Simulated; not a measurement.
**C3H4FGa (SMILES C#[C][Ga]([CH3])[F]): density, localisation and related maps**

```xyz
9

C    -0.5650    0.3844   -0.0259
C     0.2397    0.2660    0.8787
C     1.1446   -0.5984    4.1581
F     3.1104    0.5317    1.9258
Ga    1.4594    0.0568    2.3376
H    -1.2618    0.4931   -0.8282
H     0.0741   -0.6727    4.3651
H     1.5998   -1.5884    4.2661
H     1.6140    0.0753    4.8808
```

Geometry: B3LYP/6-31G*.

Computed with an electronic-structure code, isolated molecule in a Gaussian basis; Kohn-Sham density functional theory, functional PBE0.

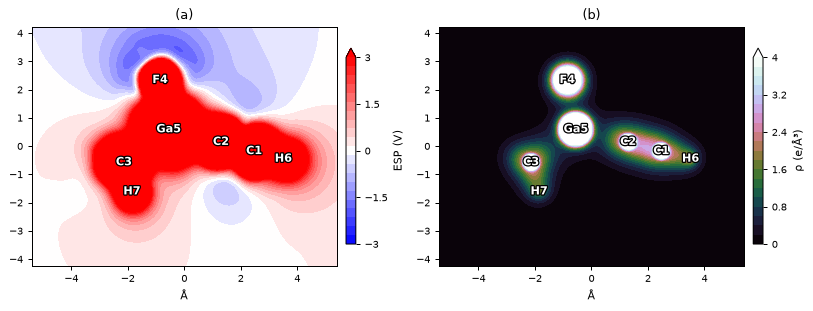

Figure 1. (a) molecular electrostatic potential; (b) electron density on the plane of atoms C2, Ga5 and F4.

### What do the fields say about this system?

- The section cuts through C, F, Ga and H sites.
- C–C (1.22 Å): the density is about 2.8 e/Å³ at the midpoint.
- Ga–F (1.77 Å): the density is about 0.87 e/Å³ at the midpoint.
- C–Ga (1.91 Å): ρ is about 0.82 e/Å³ halfway.
- C–H (1.07 Å): ρ at the midpoint is about 2.1 e/Å³.
- C–Ga (1.96 Å): the density is about 0.79 e/Å³ at the midpoint.
- In this plane, outside the dense part of the molecule, the potential is most negative (−1.9 V) near F4.

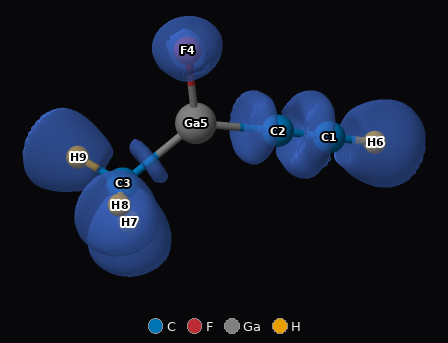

Figure 2. Isosurface of the electron localisation function at 0.8 (blue), seen at an oblique angle. Only the valence region is drawn (cores and ρ < 0.01 e/Å³ removed).

### What do the ELF domains correspond to?

The ELF exceeds this value in one region between bonded C–C atoms (shared pairs), four regions around hydrogen nuclei, two lobes of the valence shell of C pointing towards Ga (polar bonds) and one region wrapped around F (its valence shell).


C–C (1.22 Å): the ELF peaks at about 0.85 between the atoms: a short, multiple covalent bond. Ga–F (1.77 Å): the ELF peaks at about 0.80 in the valence shell of F, 0.5 Å from its nucleus, and is about 0.20 at the midpoint.

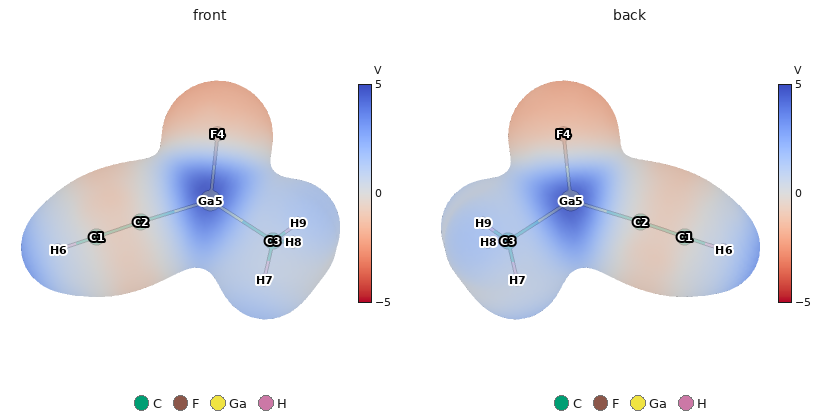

Figure 3. The electrostatic potential painted on the density surface at 0.004 e/bohr³, seen from the front and from behind; the colour scale runs from red (negative) to blue (positive).

### Where is the surface potential most negative and most positive?

The most negative region (about −1.8 V) lies over F4, the most positive (about +4.6 V) over Ga5.

### How polar is the molecule by this calculation?

Its dipole moment is 2.81 D.

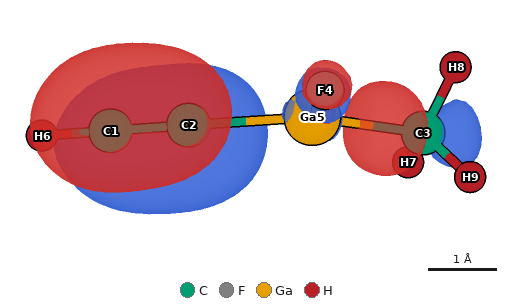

Figure 4. The HOMO at ±0.1 Å⁻³ᐟ² (red and blue are the two phases), seen from one side.

### Describe this orbital and give its energy.

Its weight (Hirshfeld) is mainly on C1 (about 45 %) and C2 (about 40 %); π-bonding across C1–C2. Its energy is −8.35 eV.

Timing: the run behind this (9 atoms in its input) took 6.9 s of wall time on 2 threads of Intel Xeon Platinum 8488C (Sapphire Rapids). Launch command: `dft run input.yaml --threads 2 --pin off --max-ram 4350MiB --events-out events.jsonl --progress --plain --runs-dir runs`. The host was shared, so the time is rough. The program was a development build.
